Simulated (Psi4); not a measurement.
## Run report: CuH2ClO, single-point calculation

- system: CuH2ClO
- method: TPSSh/cc-pVDZ, RKS (Psi4 1.11)

The geometry comes from this level: PBE0-D4/def2-TZVP.

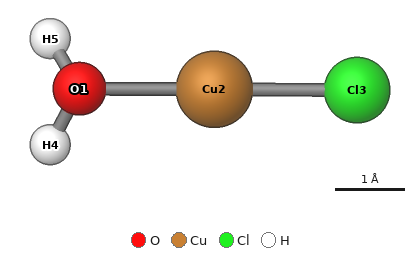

**Figure 1.** The input geometry (ball-and-stick view, seen on its broad side; atoms are numbered from 1 in the order of the input). Sticks mark near contacts. Bond lengths as drawn: Cl–Cu 2.07 Å, Cu–O 1.96 Å and H–O 0.96 Å.

### The input (calc.py)
```python
import psi4

psi4.set_memory('1600 MB')
psi4.set_num_threads(1)
psi4.set_output_file('clcuh2o.out', False)

m = psi4.geometry("""
0 1
O     -0.651300     0.716900    -0.357000
Cu     0.713600    -0.423800     0.458100
Cl     2.150600    -1.649200     1.309900
H     -1.560200     0.489100    -0.137400
H     -0.602700     0.793300    -1.315100
symmetry c1
""")

psi4.set_options({
    'basis': 'cc-pVDZ',
    'reference': 'rks',
    'scf_type': 'df',
    'scf_initial_accelerator': 'ediis',
})

result = psi4.energy("tpssh")
print(f'tpssh energy: {result:.10f} Eh')
```

Run as:
```bash
python calc.py
```

### Log
```
Psi4 1.11 release

   => Loading Basis Set <=

    Name: CC-PVDZ
    Role: ORBITAL
    Keyword: BASIS

         ---------------------------------------------------------
                                   SCF
                              RKS Reference
                        1 Threads,   1525 MiB Core
         ---------------------------------------------------------

  ==> Geometry <==

    Molecular point group: c1
    Full point group: C1

    Geometry (in Angstrom), charge = 0, multiplicity = 1:

       Center              X                  Y                   Z               Mass
    ------------   -----------------  -----------------  -----------------  -----------------
         O           -1.578866011817     1.334462026488    -0.939005622385    15.994914619570
         CU          -0.213966011817     0.193762026488    -0.123905622385    62.929597720000
         CL           1.223033988183    -1.031637973512     0.727894377615    34.968852682000
         H           -2.487766011817     1.106662026488    -0.719405622385     1.007825032230
         H           -1.530266011817     1.410862026488    -1.897105622385     1.007825032230

  Running in c1 symmetry.

  Rotational constants: A =     11.08023  B =      0.07971  C =      0.07937 [cm^-1]
  Rotational constants: A = 332176.93331  B =   2389.51072  C =   2379.45668 [MHz]
  Nuclear repulsion =  231.825758358598478

  Charge       = 0
  Multiplicity = 1
  Electrons    = 56
  Nalpha       = 28
  Nbeta        = 28

  ==> Algorithm <==

  SCF Algorithm Type is DF.
  DIIS enabled.
  MOM disabled.
  Fractional occupation disabled.
  Guess Type is SAD.
  Energy threshold   = 1.00e-06
  Density threshold  = 1.00e-06
  Integral threshold = 1.00e-12

  ==> Primary Basis <==

  Basis Set: CC-PVDZ
    Blend: CC-PVDZ
    Number of shells: 35
    Number of basis functions: 85
    Number of Cartesian functions: 93
    Spherical Harmonics?: true
    Max angular momentum: 3

  ==> DFT Potential <==

   => LibXC <=

    Version 7.1.2

   => Composite Functional: TPSSH <=

    TPSSh Hyb-GGA Exchange-Correlation Functional

    Deriv               =              1
    GGA                 =           TRUE
    Meta                =           TRUE

    Exchange Hybrid     =           TRUE
    MP2 Hybrid          =          FALSE

   => Exchange Functionals <=

    0.9000   Tao, Perdew, Staroverov & Scuseria

   => Exact (HF) Exchange <=

    0.1000               HF

   => Correlation Functionals <=

    1.0000   Tao, Perdew, Staroverov & Scuseria

   => LibXC Density Thresholds  <==

    XC_HYB_MGGA_XC_TPSSH:  1.00E-15

   => Molecular Quadrature <=

    Radial Scheme          =       TREUTLER
    Pruning Scheme         =           NONE
    Nuclear Scheme         =       TREUTLER

    Blocking Scheme        =         OCTREE
    BS radius alpha        =              1
    Pruning alpha          =              1
    Radial Points          =             75
    Spherical Points       =            302
    Total Points           =         109072
    Total Blocks           =            891
    Max Points             =            256
    Max Functions          =             85
    Weights Tolerance      =       1.00E-15

   => Loading Basis Set <=

    Name: (CC-PVDZ AUX)
    Role: JKFIT
    Keyword: DF_BASIS_SCF

  ==> Integral Setup <==

  DFHelper Memory: AOs need 0.030 GiB; user supplied 0.558 GiB.
  SCF_SUBTYPE=INCORE selected. In-core MEM_DF algorithm will be used.
  Using in-core AOs.

  ==> MemDFJK: Density-Fitted J/K Matrices <==

    J tasked:                   Yes
    K tasked:                   Yes
    wK tasked:                   No
    Memory [MiB]:               571
    Algorithm:                 Core
    Schwarz Cutoff:           1E-12
    Mask sparsity (%):       0.1107
    Fitting Condition:        1E-10

   => Auxiliary Basis Set <=

  Basis Set: (CC-PVDZ AUX)
    Blend: CC-PVDZ-JKFIT + DEF2-UNIVERSAL-JKFIT
    Number of shells: 136
    Number of basis functions: 492
    Number of Cartesian functions: 638
    Spherical Harmonics?: true
    Max angular momentum: 6

  Cached 100.0% of DFT collocation blocks in 0.559 [GiB].

  Minimum eigenvalue in the overlap matrix is 5.2365881997E-03.
  Reciprocal condition number of the overlap matrix is 1.0886292269E-03.
    Using symmetric orthogonalization.

  ==> Pre-Iterations <==

  SCF Guess: Superposition of Atomic Densities via on-the-fly atomic UHF (no occupation information).

   -------------------------
    Irrep   Nso     Nmo
   -------------------------
     A         85      85
   -------------------------
    Total      85      85
   -------------------------

  ==> Iterations <==

                           Total Energy        Delta E     RMS |[F,P]|

   @DF-RKS iter SAD: -2175.00011268365961   -2.17500e+03   0.00000e+00
   @DF-RKS iter   1: -2173.59537426000770    1.40474e+00   5.06129e-02 EDIIS/DIIS
   @DF-RKS iter   2: -2132.29661242833527    4.12988e+01   1.08201e-01 EDIIS
   @DF-RKS iter   3: -2174.94028866862209   -4.26437e+01   4.45357e-02 EDIIS/DIIS
   @DF-RKS iter   4: -2177.22086219413814   -2.28057e+00   6.66023e-03 EDIIS/DIIS
   @DF-RKS iter   5: -2177.26477209287850   -4.39099e-02   3.66571e-03 EDIIS/DIIS
   @DF-RKS iter   6: -2177.28789063416343   -2.31185e-02   6.43496e-04 EDIIS/DIIS
   @DF-RKS iter   7: -2177.28873384796680   -8.43214e-04   8.90191e-05 DIIS
   @DF-RKS iter   8: -2177.28875388046299   -2.00325e-05   3.17602e-05 DIIS
   @DF-RKS iter   9: -2177.28875673198991   -2.85153e-06   1.32956e-05 DIIS
   @DF-RKS iter  10: -2177.28875717907658   -4.47087e-07   2.40871e-06 DIIS
   @DF-RKS iter  11: -2177.28875718694690   -7.87031e-09   4.45362e-07 DIIS
  Energy and wave function converged.

  ==> Post-Iterations <==

   Electrons on quadrature grid:
      Ntotal   =   56.0000001809 ; deviation = 1.809e-07

    Orbital Energies [Eh]
    ---------------------

    Doubly Occupied:

       1A   -322.752677     2A   -101.308274     3A    -38.632548
       4A    -33.809597     5A    -33.808633     6A    -33.807675
       7A    -19.180452     8A     -9.298239     9A     -7.043241
      10A     -7.038707    11A     -7.038601    12A     -4.239319
      13A     -2.736179    14A     -2.727608    15A     -2.725978
      16A     -1.096326    17A     -0.709824    18A     -0.613780
      19A     -0.501459    20A     -0.405181    21A     -0.303202
      22A     -0.272597    23A     -0.270462    24A     -0.235473
      25A     -0.235432    26A     -0.216507    27A     -0.212624
      28A     -0.209317

    Virtual:

      29A     -0.057780    30A      0.012000    31A      0.022059
      32A      0.035683    33A      0.068901    34A      0.115736
      35A      0.130284    36A      0.192042    37A      0.194552
      38A      0.361305    39A      0.408999    40A      0.434535
      41A      0.438461    42A      0.455534    43A      0.509680
      44A      0.554848    45A      0.576843    46A      0.649509
      47A      0.663276    48A      0.797499    49A      0.805416
      50A      0.805671    51A      0.856817    52A      0.893989
      53A      0.911181    54A      0.937692    55A      0.983120
      56A      1.030982    57A      1.054352    58A      1.209603
      59A      1.326925    60A      1.355139    61A      1.365967
      62A      1.399995    63A      1.489169    64A      1.616049
      65A      1.670885    66A      2.024847    67A      2.066326
      68A      2.151056    69A      2.771360    70A      2.776692
      71A      2.829506    72A      2.839552    73A      2.866740
      74A      2.894229    75A      3.009296    76A      3.139917
      77A      3.432767    78A      3.673698    79A      4.799393
      80A      4.799405    81A      4.804646    82A      4.804654
      83A      4.819849    84A      4.830051    85A      4.944640

    Final Occupation by Irrep:
              A
    DOCC [    28 ]
    NA   [    28 ]
    NB   [    28 ]

  @DF-RKS Final Energy: -2177.28875718694690

   => Energetics <=

    Nuclear Repulsion Energy =            231.8257583585984776
    One-Electron Energy =               -3491.1077191357885567
    Two-Electron Energy =                1176.6328106186890636
    DFT Exchange-Correlation Energy =     -94.6396070284465196
    Empirical Dispersion Energy =           0.0000000000000000
    VV10 Nonlocal Energy =                  0.0000000000000000
    Total Energy =                      -2177.2887571869468957

Computation Completed

Properties will be evaluated at   0.000000,   0.000000,   0.000000 [a0]

Properties computed using the SCF density matrix

 Multipole Moments:

 ------------------------------------------------------------------------------------
     Multipole            Electronic (a.u.)      Nuclear  (a.u.)        Total (a.u.)
 ------------------------------------------------------------------------------------

 L = 1.  Multiply by 2.5417464519 to convert [e a0] to [Debye]
 Dipole X            :          1.4942022           -3.8973649           -2.4031627
 Dipole Y            :         -0.9362010            2.4084058            1.4722048
 Dipole Z            :          0.9730631           -2.5466230           -1.5735599
 Magnitude           :                                                    3.2277962

 ------------------------------------------------------------------------------------

	total time  =         12 seconds =       0.20 minutes
```

### Standard output
```
tpssh energy: -2177.2887571869 Eh
```

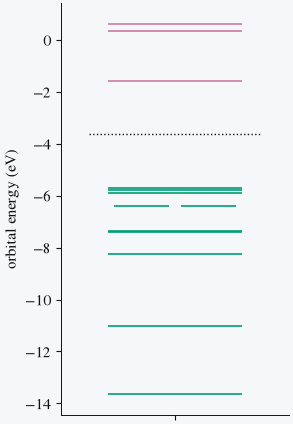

**Figure 2.** Orbital energies near the frontier; the dotted line parts filled from empty levels, and levels within 0.02 eV of each other stand side by side. Highest filled −5.70 eV, lowest empty −1.57 eV, 4.13 eV apart.

### Summary

| quantity | value |
| --- | --- |
| outcome | converged |
| total energy | −2177.288757 hartree |
| basis functions | 85 |
| HOMO | −5.70 eV |
| LUMO | −1.57 eV |
| dipole moment | 8.20 D |
| hardware | 1 thread of Intel Xeon (Granite Rapids), 16 GiB of memory available, shared host |
| wall time | 12 s |
| peak memory | 1.3 GiB |
